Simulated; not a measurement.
## Electronic structure of C₂H₇LiN₂ in real space

```xyz
12

C     0.1360   -0.4940    0.9099
C     0.2173    0.4300   -0.3063
Li    0.8211   -0.5345    3.1455
N     1.3803   -0.8202    1.5067
N    -0.6769    0.1415    2.0040
H     2.0514   -1.1090    0.8021
H    -0.4883   -1.3743    0.5895
H    -0.7778    0.6879   -0.7099
H     0.7529    1.3540   -0.0279
H     0.7918   -0.0537   -1.1118
H    -1.6646   -0.0873    1.9030
H    -0.6142    1.1570    1.9123
```

Geometry: PBE0-D3(BJ)/def2-SVP.

These are results of an electronic-structure code, isolated molecule in a Gaussian basis; Kohn-Sham density functional theory, functional PBE0, not measurements.

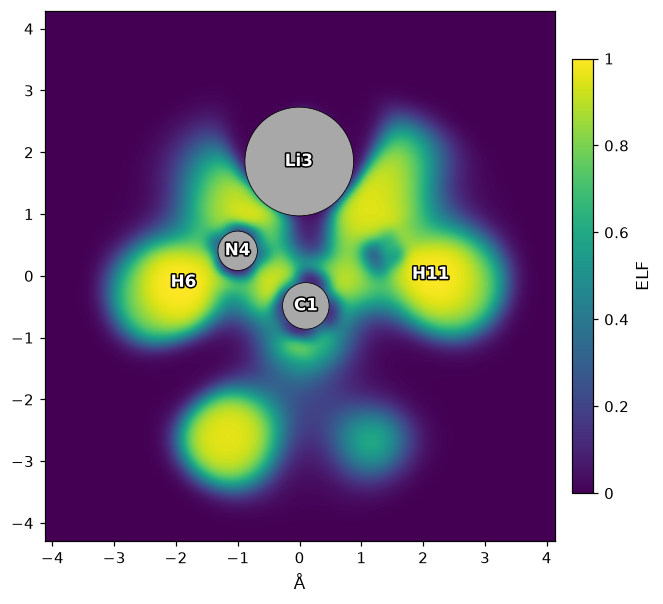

Figure 1. ELF on the plane of atoms C1, N4 and Li3. Grey discs cover the atomic cores.

> Interpret the plot.

- The section cuts through C, Li, N and H sites.
- C–N (1.42 Å): the ELF peaks at about 0.90 between the atoms; a shared electron pair.
- Li–N (1.76 Å): the ELF peaks at about 0.90 in the valence shell of N, 0.7 Å from its nucleus, and falls to about 0.15 next to Li (an ionic contact with no shared pair).
- C–Li (2.34 Å): the ELF peaks at about 0.50 in the valence shell of C, 0.7 Å from its nucleus, and is about 0.15 at the midpoint.
- N–H (1.01 Å): the ELF climbs to about 1 towards the hydrogen, as it does in any bond to H (a covalent bond by its length).

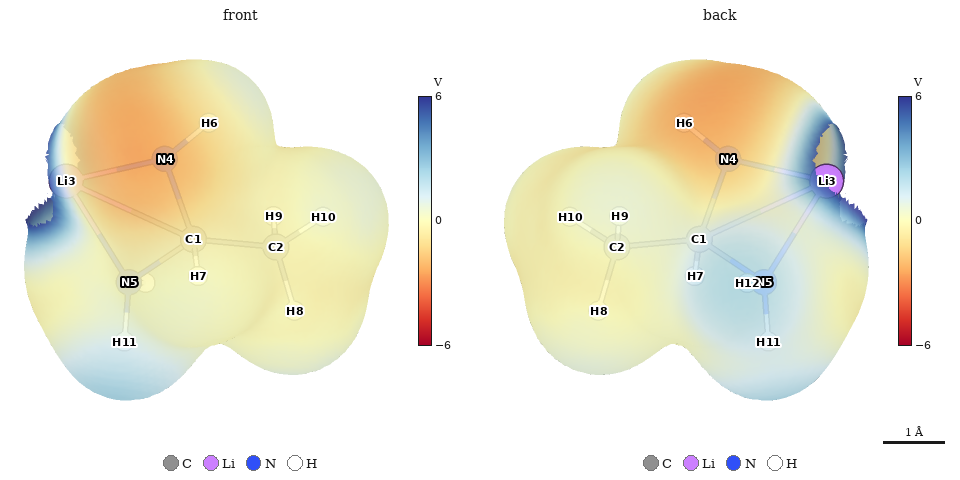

Figure 2. The molecular electrostatic potential painted on the density surface at 0.004 e/bohr³, seen from the front and from behind; the colour scale runs from red (negative) to blue (positive).

> Describe the electrostatic potential map.

The most negative region (about −2.5 V, or −58 kcal/mol for a unit charge) lies over N4, the most positive (about +5.3 V, or +122 kcal/mol for a unit charge) over Li3. N4 is a likely acceptor of a hydrogen bond.

> What dipole moment does the calculation give?

Its dipole moment is 3.57 D.

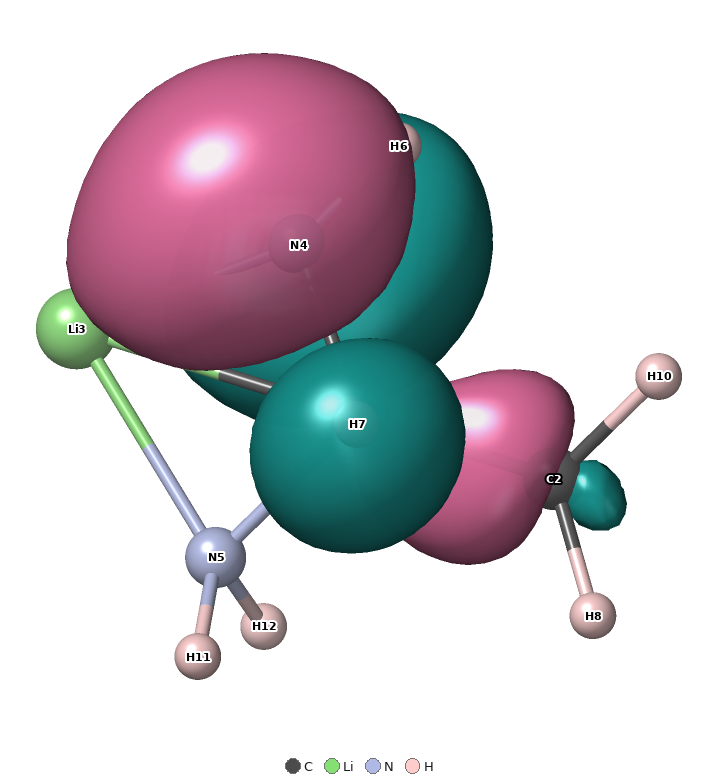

Figure 3. One frontier orbital at ±0.1 Å⁻³ᐟ² (teal and pink are the two phases), seen across its widest extent.

> Which orbital is it: HOMO or LUMO?

The HOMO, at −4.46 eV. It lies mainly on N4 (about 65 %), C1 (about 10 %) and H7 (about 5 %).

Timing: the run behind this (12 atoms in its input) needed 24 s of wall time on 2 threads of AMD EPYC (Zen 3). Launch command: `dft run input.yaml --threads 2 --pin off --max-ram 4350MiB --events-out events.jsonl --progress --plain --runs-dir runs`. The host was shared, and the program was a development build.
